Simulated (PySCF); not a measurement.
# C₂H₉NSi₂: core binding energies at several levels of theory, part 2 of 4

PySCF 2.14.0. Atoms count from 0.

**5. Core-electron binding energies: PBE0, X2C**

What the job is given:

```
{"job": {"kind": "xps", "xc": "PBE0"}, "charge": 0, "multiplicity": 1}
C     -1.040616    -0.270480    -0.221078
N     -0.371017     1.019144    -0.239046
Si     1.240036     1.160735     0.395341
C      1.907818    -0.558168     0.008877
Si     0.342885    -1.598396    -0.206394
H     -1.708430    -0.414020     0.652300
H     -1.669754    -0.406338    -1.119545
H     -0.979348     1.823418    -0.345658
H      1.948921     2.289596    -0.284344
H      1.336533     1.412265     1.875198
H      2.475228    -0.531701    -0.935625
H      2.569344    -0.952853     0.794285
H      0.153661    -2.554756     0.928632
H      0.352313    -2.385189    -1.478516
```

With the program's defaults for keys left out, this is: delta-SCF UKS PBE0, pcX-2 on the ionised atom, pcseg-1 elsewhere, spin-free X2C.

The program printed:

```text
ground state, core basis on atom 0 (C), 154 functions
  cycle   1  E = -716.06374479  |g| = 4.19e-01
  cycle   2  E = -716.03255891  |g| = 5.47e-01
  cycle   3  E = -716.10609969  |g| = 5.58e-02
  cycle   4  E = -716.10666783  |g| = 2.79e-02
  cycle   5  E = -716.10684939  |g| = 4.75e-03
  cycle   6  E = -716.10685360  |g| = 9.01e-04
  cycle   7  E = -716.10685457  |g| = 2.45e-04
  E(ground) = -716.10663786 Eh
hole in C 1s of atom 0
  cycle   1  E = -704.86840013  |g| = 1.52e+00
  cycle   2  E = -704.33925818  |g| = 1.73e+00
  cycle   3  E = -705.40496289  |g| = 2.67e-01
  cycle   4  E = -705.43397591  |g| = 6.20e-02
  cycle   5  E = -705.43547964  |g| = 2.80e-02
  cycle   6  E = -705.43587089  |g| = 4.41e-03
  cycle   7  E = -705.43588314  |g| = 1.91e-03
  cycle   8  E = -705.43588688  |g| = 1.15e-03
  cycle   9  E = -705.43588643  |g| = 4.21e-04
  E(ion) = -705.43557891 Eh   <S^2> = 0.7641   hole on atom = 1.000   binding energy = 290.374 eV
ground state, core basis on atom 1 (N), 154 functions
  cycle   1  E = -716.11916257  |g| = 7.39e-02
  cycle   2  E = -716.11910627  |g| = 2.71e-02
  cycle   3  E = -716.11910083  |g| = 2.79e-02
  cycle   4  E = -716.11925777  |g| = 2.49e-03
  cycle   5  E = -716.11925722  |g| = 2.79e-04
  E(ground) = -716.11901838 Eh
hole in N 1s of atom 1
  cycle   1  E = -700.57511246  |g| = 1.88e+00
  cycle   2  E = -700.10895412  |g| = 1.96e+00
  cycle   3  E = -701.25193962  |g| = 2.96e-01
  cycle   4  E = -701.28187263  |g| = 6.06e-02
  cycle   5  E = -701.28330993  |g| = 2.30e-02
  cycle   6  E = -701.28357937  |g| = 4.37e-03
  cycle   7  E = -701.28359217  |g| = 1.45e-03
  cycle   8  E = -701.28359284  |g| = 5.22e-04
  cycle   9  E = -701.28359314  |g| = 2.06e-04
  E(ion) = -701.28339079 Eh   <S^2> = 0.7610   hole on atom = 1.000   binding energy = 403.698 eV
ground state, core basis on atom 2 (Si), 165 functions
  cycle   1  E = -716.17674751  |g| = 2.10e-01
  cycle   2  E = -716.17675793  |g| = 3.95e-02
  cycle   3  E = -716.17666395  |g| = 4.04e-02
  cycle   4  E = -716.17698828  |g| = 7.89e-03
  cycle   5  E = -716.17700136  |g| = 6.26e-04
  cycle   6  E = -716.17700049  |g| = 5.53e-05
  E(ground) = -716.17675838 Eh
hole in Si 1s of atom 2
  cycle   1  E = -647.32435965  |g| = 4.39e+00
  cycle   2  E = -647.70342132  |g| = 1.92e+00
  cycle   3  E = -648.22321143  |g| = 5.78e-01
  cycle   4  E = -648.37742599  |g| = 2.20e-01
  cycle   5  E = -648.39846089  |g| = 8.82e-02
  cycle   6  E = -648.40213814  |g| = 1.06e-02
  cycle   7  E = -648.40217802  |g| = 5.09e-03
  cycle   8  E = -648.40219091  |g| = 7.69e-04
  cycle   9  E = -648.40219208  |g| = 2.21e-04
  E(ion) = -648.40199090 Eh   <S^2> = 0.7518   hole on atom = 1.000   binding energy = 1844.245 eV
hole in Si 2p of atom 2
  cycle   1  E = -711.93652879  |g| = 1.23e+00
  cycle   2  E = -711.94489717  |g| = 9.62e-01
  cycle   3  E = -712.24569428  |g| = 1.89e-01
  cycle   4  E = -712.26324347  |g| = 7.83e-02
  cycle   5  E = -712.26553883  |g| = 3.46e-02
  cycle   6  E = -712.26612263  |g| = 4.09e-03
  cycle   7  E = -712.26613204  |g| = 1.43e-03
  cycle   8  E = -712.26613290  |g| = 3.68e-04
  E(ion) = -712.26591806 Eh   <S^2> = 0.7527   hole on atom = 1.002   binding energy = 106.419 eV
  2p3/2 = 106.197 eV   2p1/2 = 106.813 eV
ground state, core basis on atom 3 (C), 154 functions
  cycle   1  E = -716.10654882  |g| = 5.89e-02
  cycle   2  E = -716.10654852  |g| = 1.71e-02
  cycle   3  E = -716.10655377  |g| = 1.70e-02
  cycle   4  E = -716.10662829  |g| = 1.87e-03
  cycle   5  E = -716.10662767  |g| = 3.25e-04
  E(ground) = -716.10664958 Eh
hole in C 1s of atom 3
  cycle   1  E = -704.90056014  |g| = 1.52e+00
  cycle   2  E = -704.45422534  |g| = 1.66e+00
  cycle   3  E = -705.44890347  |g| = 2.56e-01
  cycle   4  E = -705.47505291  |g| = 7.31e-02
  cycle   5  E = -705.47711470  |g| = 3.34e-02
  cycle   6  E = -705.47762687  |g| = 4.54e-03
  cycle   7  E = -705.47763911  |g| = 2.25e-03
  cycle   8  E = -705.47764296  |g| = 8.76e-04
  cycle   9  E = -705.47764361  |g| = 3.41e-04
  E(ion) = -705.47765708 Eh   <S^2> = 0.7633   hole on atom = 1.000   binding energy = 289.230 eV
ground state, core basis on atom 4 (Si), 165 functions
  cycle   1  E = -716.17267033  |g| = 2.08e-01
  cycle   2  E = -716.17271205  |g| = 2.92e-02
  cycle   3  E = -716.17269432  |g| = 2.50e-02
  cycle   4  E = -716.17282991  |g| = 4.97e-03
  cycle   5  E = -716.17283720  |g| = 5.48e-04
  cycle   6  E = -716.17283580  |g| = 1.35e-04
  E(ground) = -716.17266261 Eh
hole in Si 1s of atom 4
  cycle   1  E = -647.32424793  |g| = 4.39e+00
  cycle   2  E = -647.74183200  |g| = 1.90e+00
  cycle   3  E = -648.25661445  |g| = 5.27e-01
  cycle   4  E = -648.39031348  |g| = 1.72e-01
  cycle   5  E = -648.40640759  |g| = 4.95e-02
  cycle   6  E = -648.40752826  |g| = 1.09e-02
  cycle   7  E = -648.40757829  |g| = 3.19e-03
  cycle   8  E = -648.40758299  |g| = 7.99e-04
  cycle   9  E = -648.40758331  |g| = 1.96e-04
  E(ion) = -648.40743900 Eh   <S^2> = 0.7520   hole on atom = 1.000   binding energy = 1843.986 eV
hole in Si 2p of atom 4
  cycle   1  E = -711.93511628  |g| = 1.23e+00
  cycle   2  E = -711.96713356  |g| = 9.39e-01
  cycle   3  E = -712.25385933  |g| = 1.50e-01
  cycle   4  E = -712.26647474  |g| = 5.30e-02
  cycle   5  E = -712.26763460  |g| = 2.60e-02
  cycle   6  E = -712.26796313  |g| = 2.44e-03
  cycle   7  E = -712.26796581  |g| = 1.40e-03
  cycle   8  E = -712.26796645  |g| = 4.15e-04
  E(ion) = -712.26782099 Eh   <S^2> = 0.7528   hole on atom = 1.002   binding energy = 106.256 eV
  2p3/2 = 106.057 eV   2p1/2 = 106.673 eV
```

It took 88 s on 1 thread of Arm Neoverse N1, shared host; peak memory 0.73 GiB.

The holes in one table. −ε is the ground-state orbital energy:

| hole | stands for | environment | ΔSCF (eV; 2p as the shell's mean) | −ε (eV) | ⟨S²⟩ |
| --- | --- | --- | --- | --- | --- |
| C1s on C0 | C0 | sp3 CH2 bonded to N and Si | 290.37 | 278.8 | 0.764 |
| N1s on N1 | N1 | nitrogen bonded to C, Si, H, in a 5-membered ring | 403.70 | 391.1 | 0.761 |
| Si1s on Si2 | Si2 | silicon bonded to C, N, 2 H, in a 5-membered ring | 1844.25 | 1806.5 | 0.752 |
| Si2p on Si2 | Si2 | silicon bonded to C, N, 2 H, in a 5-membered ring | 106.40 | 99.4 | 0.753 |
| C1s on C3 | C3 | sp3 CH2 bonded to 2 Si | 289.23 | 278.0 | 0.763 |
| Si1s on Si4 | Si4 | silicon bonded to 2 C, 2 H, in a 5-membered ring | 1843.99 | 1806.4 | 0.752 |
| Si2p on Si4 | Si4 | silicon bonded to 2 C, 2 H, in a 5-membered ring | 106.26 | 99.3 | 0.753 |

With the spin-orbit splitting: Si2 2p3/2 106.20, 2p1/2 106.81 eV; Si4 2p3/2 106.06, 2p1/2 106.67 eV. The table gives each 2p level as the mean over the whole 2p shell (two parts 2p3/2, one part 2p1/2), which differs a little from the single hole in the log.

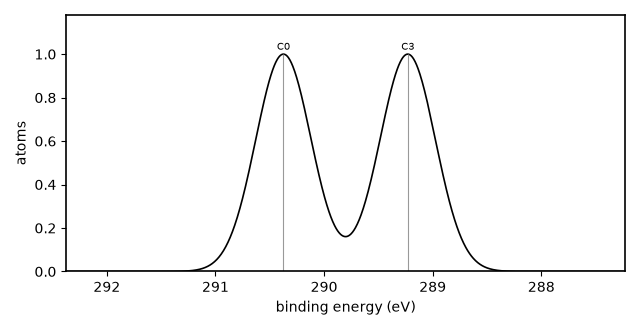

The C1s photoelectron lines, weighted by the number of atoms. Lines are broadened to a width of 0.60 eV (Gaussian).

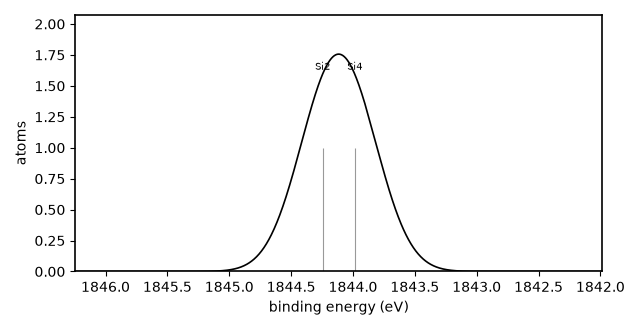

The Si1s photoelectron lines, weighted by the number of atoms. Lines are broadened to a width of 0.60 eV (Gaussian).

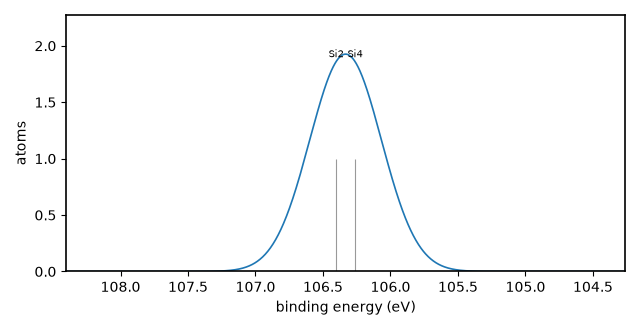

The Si2p photoelectron lines, weighted by the number of atoms. Lines are broadened to a width of 0.60 eV (Gaussian).

**6. X-ray photoelectron lines: PBE, X2C**

The job, as its differences from that of step 5:

```diff
@@ -1,2 +1,2 @@
-{"job": {"kind": "xps", "xc": "PBE0"}, "charge": 0, "multiplicity": 1}
+{"job": {"kind": "xps", "xc": "PBE"}, "charge": 0, "multiplicity": 1}
 C     -1.040616    -0.270480    -0.221078
```

With the program's defaults for keys left out, this is: delta-SCF UKS PBE, pcX-2 on the ionised atom, pcseg-1 elsewhere, spin-free X2C.

The program printed:

```text
ground state, core basis on atom 0 (C), 154 functions
  cycle   1  E = -715.93941761  |g| = 6.00e-01
  cycle   2  E = -715.70795679  |g| = 1.11e+00
  cycle   3  E = -716.02759114  |g| = 1.37e-01
  cycle   4  E = -716.03155238  |g| = 6.44e-02
  cycle   5  E = -716.03252740  |g| = 1.18e-02
  cycle   6  E = -716.03256197  |g| = 3.27e-03
  cycle   7  E = -716.03256742  |g| = 7.82e-04
  cycle   8  E = -716.03256759  |g| = 3.58e-04
  E(ground) = -716.03225590 Eh
hole in C 1s of atom 0
  cycle   1  E = -704.80579904  |g| = 1.53e+00
  cycle   2  E = -703.09961272  |g| = 2.39e+00
  cycle   3  E = -705.28469058  |g| = 4.19e-01
  cycle   4  E = -705.32048533  |g| = 3.44e-01
  cycle   5  E = -705.37152268  |g| = 9.22e-02
  cycle   6  E = -705.37524535  |g| = 1.29e-02
  cycle   7  E = -705.37533594  |g| = 4.68e-03
  cycle   8  E = -705.37534800  |g| = 2.02e-03
  cycle   9  E = -705.37535006  |g| = 4.60e-04
  E(ion) = -705.37494314 Eh   <S^2> = 0.7614   hole on atom = 1.000   binding energy = 290.000 eV
ground state, core basis on atom 1 (N), 154 functions
  cycle   1  E = -716.04467515  |g| = 9.16e-02
  cycle   2  E = -716.04440812  |g| = 4.27e-02
  cycle   3  E = -716.04407967  |g| = 5.87e-02
  cycle   4  E = -716.04477788  |g| = 5.45e-03
  cycle   5  E = -716.04478474  |g| = 7.41e-04
  cycle   6  E = -716.04478442  |g| = 1.77e-04
  E(ground) = -716.04443041 Eh
hole in N 1s of atom 1
  cycle   1  E = -700.51028285  |g| = 1.89e+00
  cycle   2  E = -699.31680865  |g| = 2.43e+00
  cycle   3  E = -701.14222063  |g| = 4.34e-01
  cycle   4  E = -701.19902491  |g| = 1.97e-01
  cycle   5  E = -701.21673601  |g| = 8.19e-02
  cycle   6  E = -701.22004816  |g| = 1.20e-02
  cycle   7  E = -701.22012216  |g| = 4.41e-03
  cycle   8  E = -701.22013084  |g| = 1.24e-03
  cycle   9  E = -701.22013161  |g| = 2.64e-04
  E(ion) = -701.21985488 Eh   <S^2> = 0.7588   hole on atom = 1.000   binding energy = 403.397 eV
ground state, core basis on atom 2 (Si), 165 functions
  cycle   1  E = -716.10307364  |g| = 2.69e-01
  cycle   2  E = -716.10295411  |g| = 5.65e-02
  cycle   3  E = -716.10249195  |g| = 6.59e-02
  cycle   4  E = -716.10331376  |g| = 2.06e-02
  cycle   5  E = -716.10340529  |g| = 2.49e-03
  cycle   6  E = -716.10340712  |g| = 2.51e-04
  E(ground) = -716.10309365 Eh
hole in Si 1s of atom 2
  cycle   1  E = -647.28381279  |g| = 4.42e+00
  cycle   2  E = -646.83666024  |g| = 2.50e+00
  cycle   3  E = -647.70497881  |g| = 1.01e+00
  cycle   4  E = -648.27657896  |g| = 4.24e-01
  cycle   5  E = -648.33440044  |g| = 2.74e-01
  cycle   6  E = -648.37077933  |g| = 4.19e-02
  cycle   7  E = -648.37130710  |g| = 2.14e-02
  cycle   8  E = -648.37154368  |g| = 4.41e-03
  cycle   9  E = -648.37155207  |g| = 9.77e-04
  cycle  10  E = -648.37155356  |g| = 5.21e-04
  cycle  11  E = -648.37155469  |g| = 5.97e-05
  E(ion) = -648.37129474 Eh   <S^2> = 0.7514   hole on atom = 1.000   binding energy = 1843.076 eV
hole in Si 2p of atom 2
  cycle   1  E = -711.87172081  |g| = 1.24e+00
  cycle   2  E = -711.45083097  |g| = 1.37e+00
  cycle   3  E = -712.12842513  |g| = 3.47e-01
  cycle   4  E = -712.18910630  |g| = 1.81e-01
  cycle   5  E = -712.20068177  |g| = 9.04e-02
  cycle   6  E = -712.20477986  |g| = 1.72e-02
  cycle   7  E = -712.20493188  |g| = 4.10e-03
  cycle   8  E = -712.20494091  |g| = 9.47e-04
  cycle   9  E = -712.20494197  |g| = 4.79e-04
  E(ion) = -712.20466392 Eh   <S^2> = 0.7517   hole on atom = 1.002   binding energy = 106.082 eV
  2p3/2 = 105.853 eV   2p1/2 = 106.477 eV
ground state, core basis on atom 3 (C), 154 functions
  cycle   1  E = -716.03204043  |g| = 7.42e-02
  cycle   2  E = -716.03190330  |g| = 3.19e-02
  cycle   3  E = -716.03184828  |g| = 3.60e-02
  cycle   4  E = -716.03218465  |g| = 6.51e-03
  cycle   5  E = -716.03219899  |g| = 1.13e-03
  cycle   6  E = -716.03219883  |g| = 3.70e-04
  E(ground) = -716.03220294 Eh
hole in C 1s of atom 3
  cycle   1  E = -704.83674140  |g| = 1.53e+00
  cycle   2  E = -703.19410799  |g| = 2.31e+00
  cycle   3  E = -705.28225106  |g| = 5.11e-01
  cycle   4  E = -705.29231667  |g| = 5.04e-01
  cycle   5  E = -705.40997036  |g| = 1.07e-01
  cycle   6  E = -705.41535102  |g| = 1.90e-02
  cycle   7  E = -705.41548008  |g| = 1.07e-02
  cycle   8  E = -705.41553887  |g| = 1.66e-03
  cycle   9  E = -705.41554145  |g| = 5.69e-04
  cycle  10  E = -705.41553997  |g| = 2.04e-04
  E(ion) = -705.41554072 Eh   <S^2> = 0.7610   hole on atom = 1.000   binding energy = 288.894 eV
ground state, core basis on atom 4 (Si), 165 functions
  cycle   1  E = -716.09923754  |g| = 2.67e-01
  cycle   2  E = -716.09921234  |g| = 4.51e-02
  cycle   3  E = -716.09903196  |g| = 4.48e-02
  cycle   4  E = -716.09942549  |g| = 1.27e-02
  cycle   5  E = -716.09946771  |g| = 1.87e-03
  cycle   6  E = -716.09946872  |g| = 3.62e-04
  E(ground) = -716.09921885 Eh
hole in Si 1s of atom 4
  cycle   1  E = -647.28334848  |g| = 4.42e+00
  cycle   2  E = -645.84058401  |g| = 2.72e+00
  cycle   3  E = -646.01881230  |g| = 1.90e+00
  cycle   4  E = -648.28691816  |g| = 4.19e-01
  cycle   5  E = -648.27539478  |g| = 4.30e-01
  cycle   6  E = -648.37400983  |g| = 5.15e-02
  cycle   7  E = -648.37565162  |g| = 1.38e-02
  cycle   8  E = -648.37574184  |g| = 6.69e-03
  cycle   9  E = -648.37576133  |g| = 1.80e-03
  cycle  10  E = -648.37576349  |g| = 2.73e-04
  E(ion) = -648.37555046 Eh   <S^2> = 0.7515   hole on atom = 1.000   binding energy = 1842.855 eV
hole in Si 2p of atom 4
  cycle   1  E = -711.87027784  |g| = 1.24e+00
  cycle   2  E = -711.04687171  |g| = 1.57e+00
  cycle   3  E = -712.03701019  |g| = 5.54e-01
  cycle   4  E = -712.18569469  |g| = 2.12e-01
  cycle   5  E = -712.19933411  |g| = 1.12e-01
  cycle   6  E = -712.20598107  |g| = 1.52e-02
  cycle   7  E = -712.20610534  |g| = 6.94e-03
  cycle   8  E = -712.20612924  |g| = 1.72e-03
  cycle   9  E = -712.20612969  |g| = 2.74e-04
  E(ion) = -712.20591189 Eh   <S^2> = 0.7518   hole on atom = 1.002   binding energy = 105.942 eV
  2p3/2 = 105.742 eV   2p1/2 = 106.365 eV
```

Run time: 48 s. Hardware: 1 thread of Arm Neoverse N1, shared host; peak memory 0.63 GiB.

Binding energies by hole, beside the orbital energy of the ground state; the difference holds orbital relaxation and, for a density functional, its self-interaction error:

| hole | stands for | environment | ΔSCF (eV; 2p as the shell's mean) | −ε (eV) | ⟨S²⟩ |
| --- | --- | --- | --- | --- | --- |
| C1s on C0 | C0 | sp3 CH2 bonded to N and Si | 290.00 | 269.6 | 0.761 |
| N1s on N1 | N1 | nitrogen bonded to C, Si, H, in a 5-membered ring | 403.40 | 380.3 | 0.759 |
| Si1s on Si2 | Si2 | silicon bonded to C, N, 2 H, in a 5-membered ring | 1843.08 | 1783.4 | 0.751 |
| Si2p on Si2 | Si2 | silicon bonded to C, N, 2 H, in a 5-membered ring | 106.06 | 93.9 | 0.752 |
| C1s on C3 | C3 | sp3 CH2 bonded to 2 Si | 288.89 | 268.8 | 0.761 |
| Si1s on Si4 | Si4 | silicon bonded to 2 C, 2 H, in a 5-membered ring | 1842.85 | 1783.3 | 0.751 |
| Si2p on Si4 | Si4 | silicon bonded to 2 C, 2 H, in a 5-membered ring | 105.95 | 93.8 | 0.752 |

With the spin-orbit splitting: Si2 2p3/2 105.85, 2p1/2 106.48 eV; Si4 2p3/2 105.74, 2p1/2 106.36 eV. The table gives each 2p level as the mean over the whole 2p shell (two parts 2p3/2, one part 2p1/2), which differs a little from the single hole in the log.

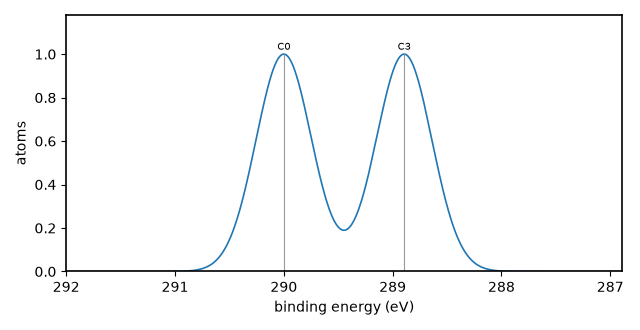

The C1s photoelectron lines, weighted by the number of atoms. Lines are broadened to a width of 0.60 eV (Gaussian).

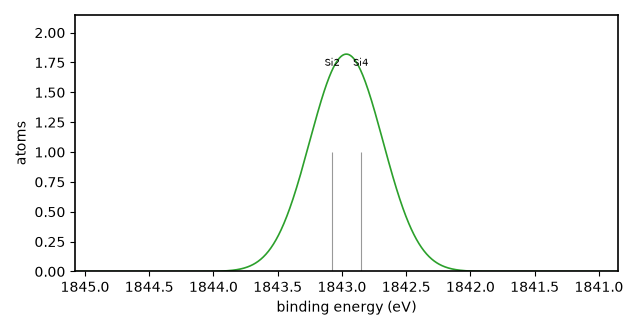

The Si1s photoelectron lines, weighted by the number of atoms. Lines are broadened to a width of 0.60 eV (Gaussian).

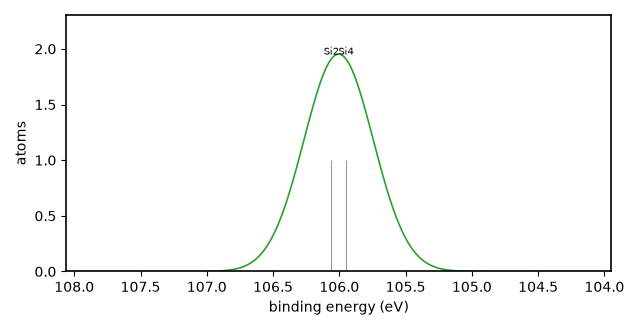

The Si2p photoelectron lines, weighted by the number of atoms. Lines are broadened to a width of 0.60 eV (Gaussian).

(Part 2 of 4 ends here.)
